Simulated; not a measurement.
# 3 H2O + 3 CH3Cl in a periodic box: molecular dynamics, part 2 of 2

The plan is to see how the packed molecules move, order and perhaps react. The start is relaxed first. Runs: 30 steps of 0.5 fs under a Langevin thermostat at 300 K; 40 steps of 0.5 fs under a Langevin thermostat at 300 K. The molecules were packed at random to 1.036 g/cm³.

DFT r2SCAN+D3(BJ), plane waves, PAW, scalar-relativistic, no spin polarisation.

## (8) Run 2

40 steps of 0.5 fs under a Langevin thermostat at 300 K, starting from the last frame of an earlier run, with new velocities.

input.yaml

```yaml
crystal:
  lattice:
    - [6.906233, 0.0, 0.0]
    - [0.0, 6.906233, 0.0]
    - [0.0, 0.0, 6.906233]
  atoms:
    - { symbol: O, position: [0.4148256, 0.96436292, 0.92819851] }
    - { symbol: H, position: [0.54735958, 0.9359954, 0.90038286] }
    - { symbol: H, position: [0.34805108, 0.84331293, 0.90145258] }
    - { symbol: O, position: [0.36131582, 0.3237223, 0.76490858] }
    - { symbol: H, position: [0.47856145, 0.28417089, 0.6968746] }
    - { symbol: H, position: [0.31069231, 0.20016052, 0.80588712] }
    - { symbol: O, position: [0.08158525, 0.54244493, 0.54840402] }
    - { symbol: H, position: [0.11552205, 0.58864541, 0.41735008] }
    - { symbol: H, position: [0.18424383, 0.46075936, 0.60024206] }
    - { symbol: C, position: [0.85151061, 0.1345239, 0.42666727] }
    - { symbol: Cl, position: [0.79787022, 0.13517141, 0.68506227] }
    - { symbol: H, position: [0.90581252, 0.27110503, 0.39431748] }
    - { symbol: H, position: [0.96130759, 0.02933403, 0.40522227] }
    - { symbol: H, position: [0.72925281, 0.09739186, 0.34240353] }
    - { symbol: C, position: [-0.03638794, 0.49049345, -0.00356953] }
    - { symbol: Cl, position: [0.0287378, 0.72416104, 0.09947831] }
    - { symbol: H, position: [-0.18253116, 0.46560841, 0.03619335] }
    - { symbol: H, position: [-0.01208799, 0.49892678, -0.15890722] }
    - { symbol: H, position: [0.04933759, 0.36844011, 0.04762911] }
    - { symbol: C, position: [0.61594672, 0.66694976, 0.4734863] }
    - { symbol: Cl, position: [0.51340191, 0.53426126, 0.27704525] }
    - { symbol: H, position: [0.75360778, 0.59588216, 0.50968479] }
    - { symbol: H, position: [0.64150999, 0.81302026, 0.4309302] }
    - { symbol: H, position: [0.51473731, 0.66927929, 0.5941001] }
basis:
  ecutwfc: 500.0
kpoints:
  mp_grid: { grid: [1, 1, 1] }
hamiltonian:
  xc: r2scan
  dispersion: d3bj
scf:
  occupations: { method: fermi_dirac, width: 0.02 }
  lower_state_search: "off"
md:
  timestep: 0.5
  n_steps: 40
  ensemble: nvt_langevin
  temperature: 300.0
  initial_velocities: maxwell_boltzmann
  seed: 185169
  friction: 0.05
```

On the command line:

```bash
dft run input.yaml --threads 1 --pin off --max-ram 3072MiB --backend cpu --events-out ev --progress --plain --runs-dir out
```

What it wrote, shortened:

```text
Warning: md: disabling space-group detection — thermal motion breaks the input geometry's symmetry, so no spatial operation reduces the k-mesh or symmetrises the density; time reversal is kept, so that k and −k are solved as one point where they differ and the mesh holds both, and exact [...]
Warning: the engine holds no damping parameters fitted to this dispersion correction and functional, so the run takes those fitted to r2scan beside the three-body term, which d3bj leaves out (hamiltonian.dispersion, under Limitations)
Warning: RAYON_NUM_THREADS=1 ignored (pool sized by the plan → 1); use --threads N
[...]
Pseudopotentials: kind: paw
[...]
md step     0: t =     0.00 fs  T =   287.5 K  F+E_penalty+E_count = -5955.54437196 eV  E_kin = 0.891894 eV  (9 SCF iters)
[...]
md step     3: t =     1.50 fs  T =   229.4 K  F+E_penalty+E_count = -5955.40865548 eV  E_kin = 0.711776 eV  (7 SCF iters)
[...]
md step     6: t =     3.00 fs  T =   246.2 K  F+E_penalty+E_count = -5955.42989406 eV  E_kin = 0.763840 eV  (6 SCF iters)
[...]
md step     9: t =     4.50 fs  T =   282.6 K  F+E_penalty+E_count = -5955.45748072 eV  E_kin = 0.876836 eV  (6 SCF iters)
[...]
md step    11: t =     5.50 fs  T =   268.4 K  F+E_penalty+E_count = -5955.31476725 eV  E_kin = 0.832626 eV  (6 SCF iters)
[...]
md step    12: t =     6.00 fs  T =   269.6 K  F+E_penalty+E_count = -5955.28705288 eV  E_kin = 0.836210 eV  (6 SCF iters)
[...]
```

## (9) The output, continued: dynamics from the last frame of the run before

Output, continued, shortened:

```text
[...]
md step    13: t =     6.50 fs  T =   253.5 K  F+E_penalty+E_count = -5955.29514173 eV  E_kin = 0.786317 eV  (5 SCF iters)
[...]
md step    20: t =    10.00 fs  T =   259.0 K  F+E_penalty+E_count = -5955.32066759 eV  E_kin = 0.803329 eV  (8 SCF iters)
[...]
md step    27: t =    13.50 fs  T =   282.3 K  F+E_penalty+E_count = -5955.31802512 eV  E_kin = 0.875778 eV  (6 SCF iters)
[...]
  atom   3  H      0.08265303    -0.24316381     0.14143076
  atom   4  O     -3.80364263     1.55146296     3.32764138
  atom   5  H      3.09643411    -1.83040865    -2.56598920
  atom   6  H      0.59768558     0.52436079    -0.83064949
  atom   7  O     -0.77044182     0.24897393    -0.21774342
  atom   8  H      0.12819507    -0.44550075     0.26240155
[...]
--- MD trajectory: 40 steps, t = 0.0 → 20.0 fs ---
  final state: T = 254.1 K   F+E_penalty+E_count = -5955.18139862 eV   E_kin = 0.788225 eV
```

Run time: 15 min. Hardware: 1 thread of Arm Neoverse V2, shared host; peak memory 1 GiB.

## (10) What the atoms did

The trajectory, every 2 steps (energies from step 0); msd is the mean square displacement from the start, the centre of mass held:

```
time (fs)  T (K)  potential energy change (meV/atom)  msd H (Å²)  msd O (Å²)  msd C (Å²)  msd Cl (Å²)
      0.0    288                                 0.0       0.000       0.000       0.000        0.000
      1.0    282                                 2.4       0.001       0.000       0.000        0.000
      2.0    224                                 7.6       0.003       0.000       0.000        0.000
      3.0    246                                 4.8       0.005       0.000       0.000        0.000
      4.0    327                                 1.8       0.007       0.001       0.001        0.000
      5.0    275                                 6.8       0.010       0.001       0.001        0.000
      6.0    270                                10.7       0.014       0.001       0.002        0.000
      7.0    257                                 9.0       0.018       0.002       0.003        0.001
      8.0    247                                 4.9       0.022       0.002       0.004        0.001
      9.0    285                                 3.8       0.026       0.002       0.004        0.001
     10.0    259                                 9.3       0.032       0.003       0.004        0.001
     11.0    261                                11.4       0.038       0.003       0.005        0.001
     12.0    341                                 5.6       0.044       0.004       0.005        0.001
     13.0    310                                 6.4       0.051       0.005       0.005        0.002
     14.0    277                                12.4       0.057       0.006       0.006        0.002
     15.0    230                                14.7       0.063       0.007       0.006        0.002
     16.0    290                                12.7       0.066       0.008       0.007        0.002
     17.0    325                                 8.8       0.069       0.010       0.007        0.002
     18.0    315                                10.1       0.072       0.011       0.007        0.002
     19.0    243                                16.5       0.075       0.012       0.007        0.003
     20.0    254                                15.1       0.078       0.013       0.007        0.003
```

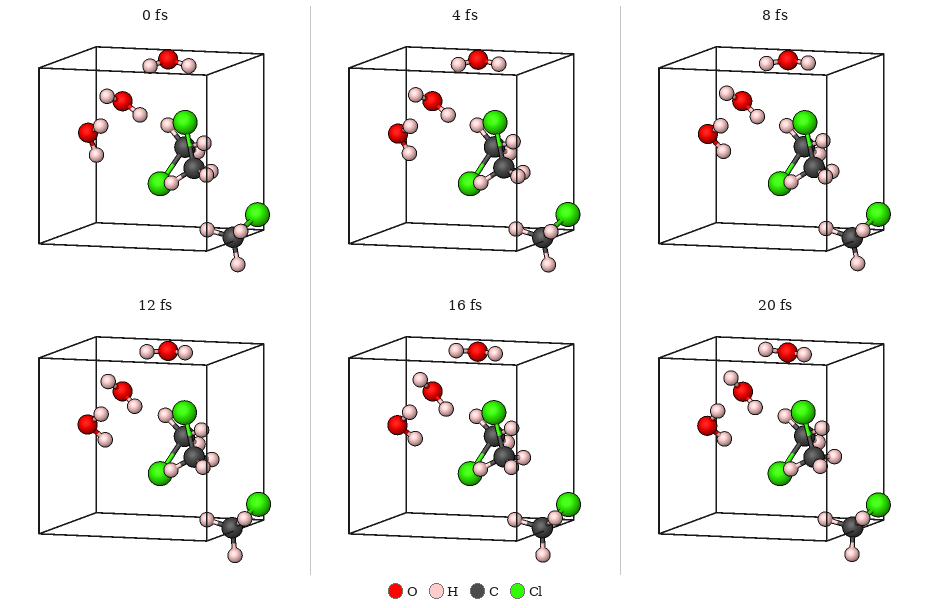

Six frames of the run, seen slightly off an axis. Each atom of the cell is drawn once. Atoms are followed across the cell's faces. Sticks are the contacts of the first frame, kept unless stretched by 40 %.

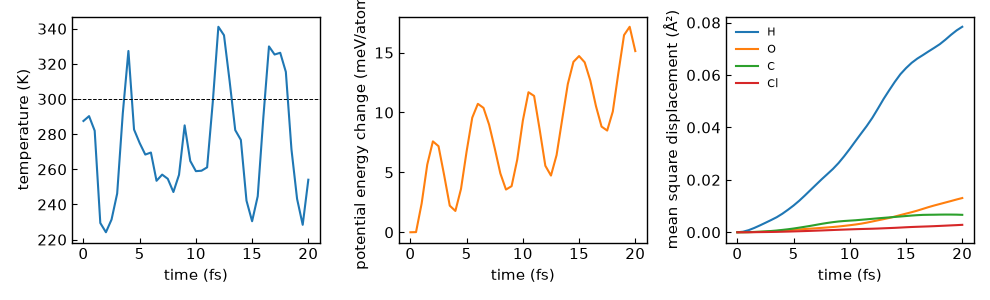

Traces against time; each panel has its own scale. The dashed line is the set temperature.

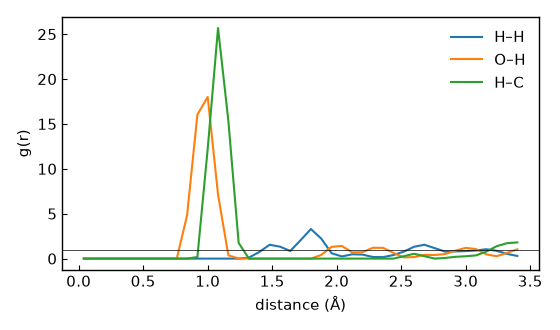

Pair distribution functions over the second half of the run, in bins of 0.08 Å, lightly smoothed, out to 3.5 Å.

First peaks of g(r) (not always the tallest), and, where a minimum follows, the mean number of second-named atoms round a first-named one up to the next minimum:

```
pair  peak (Å)  height  minimum (Å)  neighbours
 H–H      1.80     3.3         2.36         1.9
 O–H      1.00    18.0         1.24         2.0
 H–C      1.08    25.7         1.32         0.6
```

## (11) Positions and forces

Positions (Å) and forces (eV/Å):

```xyz
24
Lattice="6.906 0.000 0.000 0.000 6.906 0.000 0.000 0.000 6.906" Properties=species:S:1:pos:R:3:forces:R:3 pbc="T T T" time_fs=5.0 T=275 dE=0.1621
O     2.867    6.641    6.394    2.588    0.830    0.037
H     3.837    6.363    6.305   -2.359    0.255    0.093
H     2.302    5.898    6.288   -0.373   -1.300    0.004
O     2.480    2.247    5.287    1.151    0.096   -1.354
H     3.268    1.884    4.785   -1.235    0.624    0.942
H     2.084    1.444    5.627    0.101   -0.425    0.289
O     0.559    3.751    3.745   -0.929   -0.886    1.799
H     0.917    4.142    2.987    0.883    0.863   -1.845
H     1.252    3.192    4.130    0.226   -0.046    0.067
C     5.882    0.909    2.971    0.893    1.467   -1.163
Cl    5.511    0.923    4.731    0.074   -0.116   -0.557
H     6.320    1.913    2.680   -0.656   -0.933    0.741
H     6.681    0.194    2.739   -0.573   -0.178    0.368
H     4.973    0.767    2.364    0.368   -0.188    0.544
C    -0.274    3.386   -0.039    0.044    0.306   -0.053
Cl    0.225    4.997    0.696   -0.081   -0.720   -0.104
H    -1.317    3.224    0.282    0.508    0.143   -0.504
H    -0.084    3.527   -1.110   -0.550   -0.140    0.413
H     0.360    2.570    0.326    0.042    0.478    0.187
C     4.221    4.642    3.274    0.666    0.547   -0.332
Cl    3.551    3.695    1.912   -0.130    0.006    0.051
H     5.141    4.174    3.584    0.291   -0.248    0.017
H     4.488    5.653    2.902   -0.656   -0.739    0.380
H     3.525    4.608    4.099   -0.294    0.306   -0.017
24
Lattice="6.906 0.000 0.000 0.000 6.906 0.000 0.000 0.000 6.906" Properties=species:S:1:pos:R:3:forces:R:3 pbc="T T T" time_fs=10.0 T=259 dE=0.2237
O     2.882    6.618    6.370   -3.215   -0.022   -0.030
H     3.733    6.262    6.363    1.996   -1.028   -0.058
H     2.233    5.865    6.352    1.054    0.909    0.228
O     2.483    2.247    5.279   -2.764    0.805    1.714
H     3.140    1.844    4.796    2.688   -1.087   -1.880
H     2.125    1.445    5.710    0.125    0.565    0.061
O     0.543    3.757    3.726    1.788    0.438   -0.699
H     1.084    4.236    3.039   -1.133   -0.611    0.706
H     1.267    3.264    4.183   -0.590   -0.027    0.030
C     5.898    0.901    2.989   -1.139   -0.292    0.007
Cl    5.505    0.907    4.727    0.012   -0.217    0.053
H     6.277    1.846    2.765    0.976    1.463   -0.201
H     6.568    0.115    2.744    0.563   -0.636    0.057
H     4.981    0.813    2.424   -0.298   -0.277    0.014
C    -0.293    3.387   -0.049    0.244    1.929    0.257
Cl    0.244    4.998    0.702   -0.268   -0.204   -0.217
H    -1.305    3.264    0.275   -0.394   -0.297    0.088
H    -0.182    3.580   -1.100   -0.010   -0.349   -0.329
H     0.412    2.725    0.378    0.426   -0.989    0.094
C     4.207    4.682    3.283    0.249   -2.013    0.167
Cl    3.546    3.702    1.915   -0.081    0.014    0.044
H     5.117    4.177    3.603   -0.005    0.062    0.014
H     4.463    5.612    2.877   -0.114    1.341   -0.197
H     3.470    4.624    4.070   -0.109    0.524    0.077
24
Lattice="6.906 0.000 0.000 0.000 6.906 0.000 0.000 0.000 6.906" Properties=species:S:1:pos:R:3:forces:R:3 pbc="T T T" time_fs=15.0 T=230 dE=0.3530
O     2.880    6.582    6.337    2.220   -0.738   -0.014
H     3.767    6.102    6.359   -1.692    1.128   -0.051
H     2.259    5.867    6.426   -0.639   -0.485    0.212
O     2.486    2.265    5.275    2.315   -1.027   -2.429
H     3.208    1.776    4.673   -2.163    1.763    1.915
H     2.219    1.507    5.792   -0.180   -0.437    0.448
O     0.529    3.764    3.694    0.877   -0.406    0.762
H     1.088    4.290    3.116   -0.180    0.061   -0.362
H     1.206    3.306    4.258   -0.595    0.063   -0.375
C     5.895    0.902    3.007   -0.132    1.358   -0.843
Cl    5.479    0.893    4.725   -0.020   -0.362    0.674
H     6.316    1.943    2.849    0.001   -1.561   -0.141
H     6.501    0.030    2.725    0.045    0.624    0.323
H     4.934    0.848    2.490    0.250    0.005   -0.137
C    -0.302    3.417   -0.050    0.662   -0.060    0.573
Cl    0.246    4.987    0.697   -0.466    0.264   -0.411
H    -1.339    3.232    0.241    0.427   -0.038    0.349
H    -0.283    3.505   -1.143    0.534   -0.030    0.482
H     0.468    2.765    0.441   -1.164   -0.046   -1.057
C     4.205    4.691    3.295   -0.493    0.627   -0.449
Cl    3.543    3.700    1.916    0.137    0.284    0.447
H     5.073    4.186    3.690    0.341    0.090   -0.151
H     4.394    5.715    2.913    0.063   -0.974    0.199
H     3.435    4.752    4.054   -0.148   -0.104    0.036
24
Lattice="6.906 0.000 0.000 0.000 6.906 0.000 0.000 0.000 6.906" Properties=species:S:1:pos:R:3:forces:R:3 pbc="T T T" time_fs=20.0 T=254 dE=0.3630
O     2.886    6.545    6.305   -1.835    1.166   -0.032
H     3.708    6.117    6.306    1.621   -1.006    0.045
H     2.203    5.891    6.476    0.083   -0.243    0.141
O     2.502    2.258    5.261   -3.804    1.552    3.328
H     3.119    1.925    4.709    3.096   -1.830   -2.566
H     2.258    1.530    5.877    0.598    0.524   -0.831
O     0.523    3.764    3.663   -0.770    0.249   -0.218
H     1.021    4.367    3.096    0.128   -0.446    0.262
H     1.091    3.350    4.317    0.803   -0.086   -0.049
C     5.879    0.928    2.990   -1.224    0.021    0.812
Cl    5.448    0.886    4.738    0.011   -0.298    0.296
H     6.411    1.836    2.924    0.623    0.884   -0.645
H     6.429    0.058    2.760    0.718   -0.794   -0.186
H     4.923    0.919    2.487    0.060    0.243   -0.389
C    -0.284    3.442   -0.025   -2.432    0.115    0.248
Cl    0.243    4.975    0.681   -0.185    0.661   -0.251
H    -1.343    3.221    0.269    0.997    0.403    0.152
H    -0.316    3.429   -1.096    0.646    0.361   -0.447
H     0.356    2.753    0.424    0.962   -1.433    0.257
C     4.214    4.705    3.303   -1.021   -0.952    0.776
Cl    3.541    3.690    1.915    0.294    0.568    0.651
H     5.103    4.174    3.706   -0.701    0.504   -0.270
H     4.430    5.684    2.942    0.348    0.327   -0.543
H     3.369    4.837    4.033    0.982   -0.490   -0.542
```

On run 2: Against a set 300 K the second half averages 282 K with a spread of 36 K (in equilibrium 24 atoms would scatter by about 50 K, over a far longer run). Over the second half H atoms stand 0.2 Å (root mean square) from where they began, and the farthest move is 0.4 Å.

## (12) Outcome

What follows sums up all 2 parts.

| quantity | value |
| --- | --- |
| relaxation of the start | 13 moves, 2.361 eV lower |
| run 1: length | 30 steps of 0.5 fs |
| run 1: temperature, first and last step | 288 and 311 K |
| run 1: temperature, second half | mean 247 K, from 194 to 311 K |
| run 1: potential energy, second half | +15 meV/atom from this run's first step |
| run 1: mean square displacement, second half | H 0.038, O 0.006, C 0.005, Cl 0.002 Å² |
| run 2: length | 40 steps of 0.5 fs |
| run 2: temperature, first and last step | 288 and 254 K |
| run 2: temperature, second half | mean 282 K, from 228 to 341 K |
| run 2: potential energy, second half | +11 meV/atom from this run's first step |
| run 2: mean square displacement, second half | H 0.059, O 0.007, C 0.006, Cl 0.002 Å² |

In words: Mean temperatures of the second halves: 247 K, 282 K. In the last run: over the second half H atoms stand 0.2 Å (root mean square) from where they began, and the farthest move is 0.4 Å. Averages from a run of 20 fs with 24 atoms are rough. The nuclei move classically, without zero-point motion, which matters most for hydrogen.
